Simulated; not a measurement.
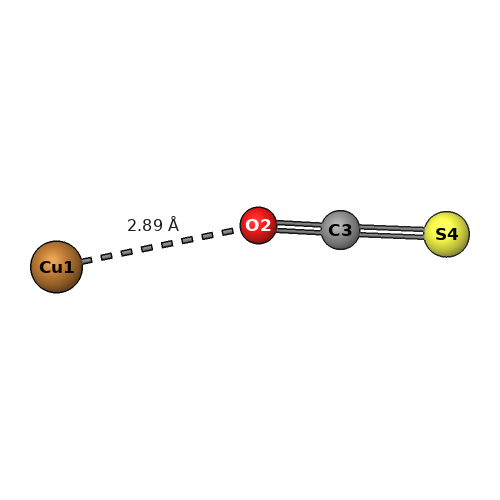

Two molecules or ions; the broken line marks their closest contact (measured against van der Waals radii). The species has charge +1 and is a spin singlet. Geometry: a pair of rigid molecules at a changed separation. Program: an electronic-structure code.

**Which two species are they?**

Cu and COS (`O=C=S.[Cu+]`).

Give the counterpoise-corrected interaction energy (kJ/mol, monomers kept as in the pair) with ωB97M-V/def2-TZVPPD.

```tsv
level	interaction energy (kJ/mol)
ωB97M-V/def2-TZVPPD	−56.2
```

Run times: 3 timed runs behind this (wB97M-V/def2-TZVPPD) needed 1.7 to 2.8 s of wall time each, on 4 threads of Intel Xeon 6975P-C. The hosts were shared, and the program was a development build.
